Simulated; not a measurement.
## Electronic structure of AlBrH2OZn (SMILES [ZnH][O][AlH][Br]) in real space

```yaml
atoms:
  - { symbol: Al, position_ang: [1.2836, -0.3656, 0.2861] }
  - { symbol: Br, position_ang: [1.0321, 1.8197, 0.8896] }
  - { symbol: O, position_ang: [0.1333, -1.0495, -0.7309] }
  - { symbol: Zn, position_ang: [-1.3744, -0.7153, -1.6306] }
  - { symbol: H, position_ang: [-2.6552, -0.4841, -2.4136] }
  - { symbol: H, position_ang: [2.5219, -1.1596, 0.8414] }
```

Geometry: PBE0-D3(BJ)/pcseg-1.

These are results of isolated molecule in a Gaussian basis; Kohn-Sham density functional theory, functional PBE0, not measurements.

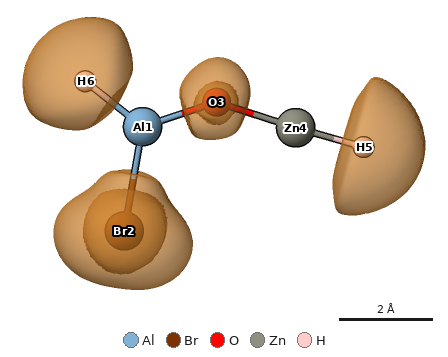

Figure 1. Isosurface of the electron localisation function at 0.75 (orange), seen across its widest extent. Core shells and regions of very low density are left out.

**Where are the electrons localised?**

The ELF exceeds this value in two regions around hydrogen nuclei, one region on Br in which the atom's valence shell and bonds are merged and one region wrapped around O (its valence shell). Profiles from the grid: Al–O (1.68 Å): the ELF peaks at about 0.85 in the valence shell of O, 0.6 Å from its nucleus, and is about 0.45 at the midpoint. Zn–O (1.79 Å): the ELF peaks at about 0.85 in the valence shell of O, 0.6 Å from its nucleus, and is about 0.20 at the midpoint.

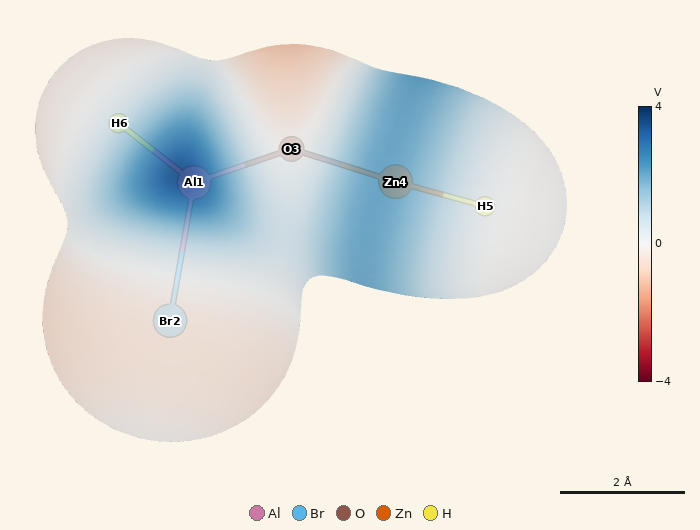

Figure 2. The electrostatic potential painted on the density surface at 0.002 e/bohr³, seen across its widest extent; red is negative and blue positive.

**Which sites attract a positive test charge, and which a negative one?**

A positive charge is drawn to the negative regions and a negative charge to the positive ones. The most negative region (about −1.0 V, or −23 kcal/mol for a unit charge) lies over O3, the most positive (about +3.3 V, or +76 kcal/mol for a unit charge) over Al1. O3 is a likely acceptor of a hydrogen bond.

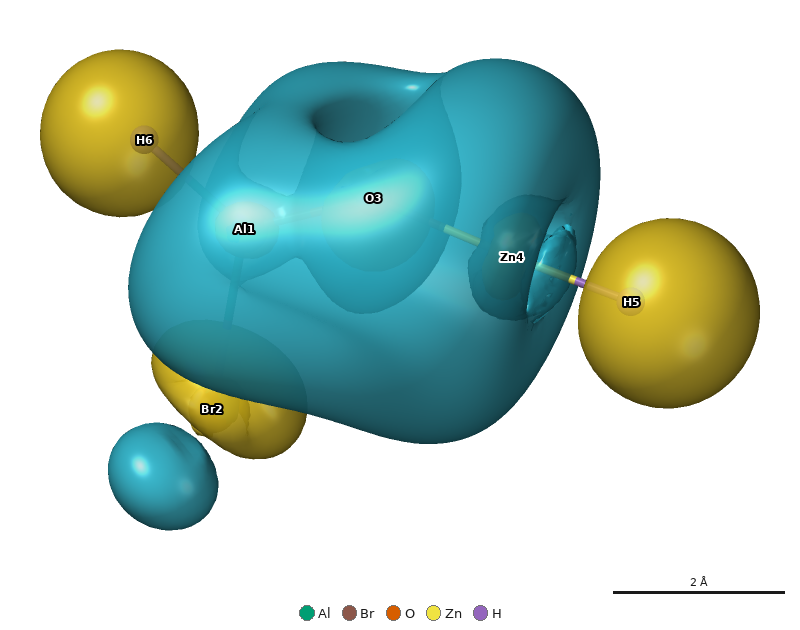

Figure 3. One frontier orbital at ±0.06 Å⁻³ᐟ² (yellow and cyan are the two phases), seen at a tilt.

**Which orbital is it: HOMO or LUMO?**

The LUMO, at −0.89 eV. Its weight (Hirshfeld) is mainly on Zn4 (about 35 %), Al1 (about 35 %), Br2 (about 10 %), O3 (about 10 %) and H5 (about 10 %); it is symmetric in the molecular plane (an in-plane orbital: σ, lone-pair or in-plane π type).

The run behind this (6 atoms in its input) needed 37 s of wall time on one thread of Intel Xeon at 2.5 GHz (Skylake/Cascade Lake). Launch command: `dft run input.yaml --threads 1 --pin off --max-ram 2610MiB --events-out events.jsonl --progress --plain --runs-dir runs`. The host was shared, so the time is rough. The program was a development build.
